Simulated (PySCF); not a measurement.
# C5H9ClO2Si: what the fields show

The calculation's input:

```
{"job": {"kind": "nmr", "xc": "PBE0", "basis": "pcSseg-1"}, "charge": 0, "multiplicity": 1}
C     -2.305939    -0.029156    -1.048722
C     -1.830403     0.262479     0.145863
C     -0.695517    -0.452041     0.822980
C      0.288777     0.550397     1.453460
O      0.933811     1.359159     0.509682
C      1.956633     0.672538    -0.212443
Si     1.155320    -0.839437    -1.061396
Cl     2.367840    -2.422831    -1.209631
O     -0.006298    -1.325873    -0.038505
H     -1.900614    -0.834485    -1.637232
H     -3.124837     0.520068    -1.479252
H     -2.255224     1.060489     0.738144
H     -1.103113    -1.077882     1.631233
H      1.030503    -0.011662     2.041551
H     -0.255049     1.227858     2.115752
H      2.356144     1.412778    -0.903777
H      2.762753     0.398178     0.484570
H      0.616452    -0.464258    -2.363933
```

Command:

```sh
OMP_NUM_THREADS=1 python probes_run.py task.json out
```

Geometry: GFN2-xTB.

Method: PySCF, PBE0/pcSseg-1, SCF density, gas phase, non-relativistic.

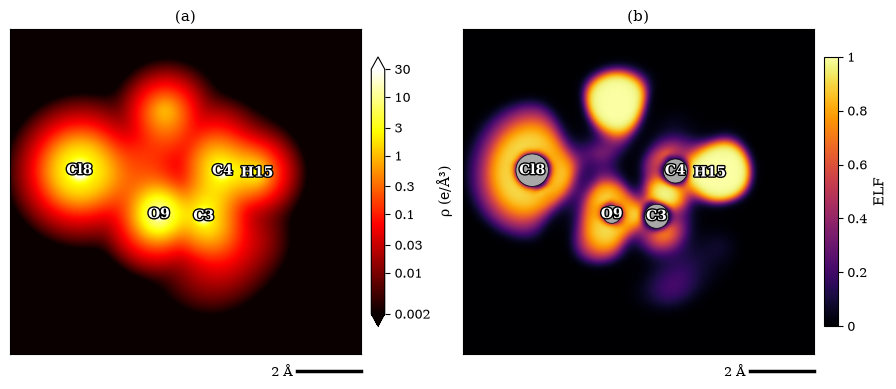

Figure 1. (a) electron density; (b) electron localisation function on the plane of atoms C4, C3 and O9. Grey discs cover the atomic cores in the ELF map.

> Interpret the plot.

- Atoms in the plane: C, Cl, O and H.
- C–O (1.41 Å): ρ is about 2 e/Å³ halfway, with its minimum of 1.7 e/Å³ about 0.5 Å from C; the ELF peaks at about 0.90 between the atoms: a shared but strongly polarised pair.
- C–H (1.09 Å): ρ is about 2 e/Å³ halfway; the ELF climbs to about 1 towards the hydrogen, as it does in any bond to H (an ordinary covalent bond to hydrogen).
- The ELF also peaks beside O9 and Cl8, away from the bonds: lone-pair regions.

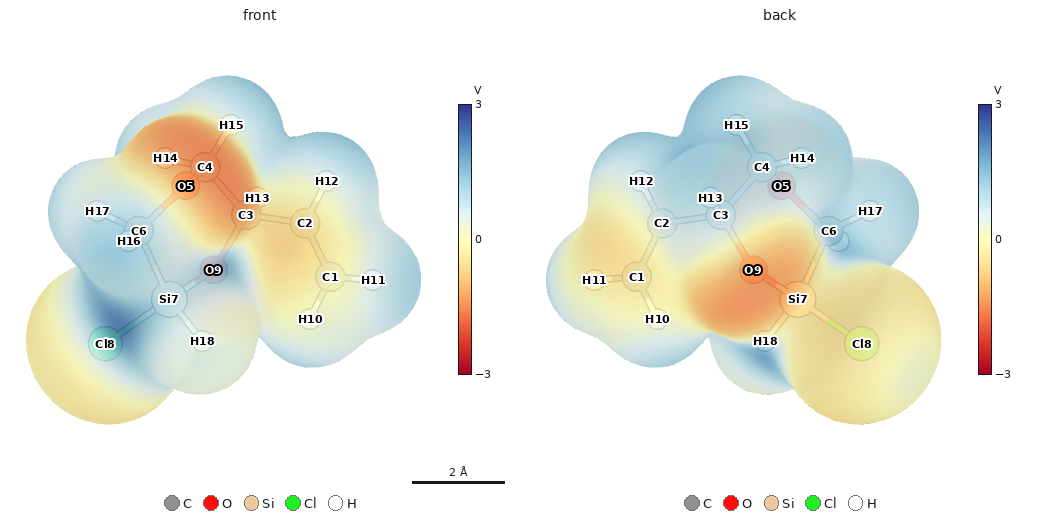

Figure 2. The molecular electrostatic potential painted on the density surface at 0.004 e/bohr³, seen from the front and from behind; the colour scale runs from red (negative) to blue (positive).

> Describe the electrostatic potential map.

The most negative region (about −1.5 V, or −35 kcal/mol for a unit charge) lies over O5, the most positive (about +2.1 V, or +48 kcal/mol for a unit charge) over Si7. Cl8 shows a σ-hole: about +0.2 V at the tip opposite its bond, against about −0.3 V, or −7 kcal/mol for a unit charge on its flanks. O5 is a likely acceptor of a hydrogen bond.

Time and hardware: the PBE0/pcSseg-1 NMR shielding run behind this (18 atoms in its input) took 44 s on one thread of Intel Xeon 6975P-C, with a peak memory of 1 GiB. The host was shared with other jobs, which can slow a run.
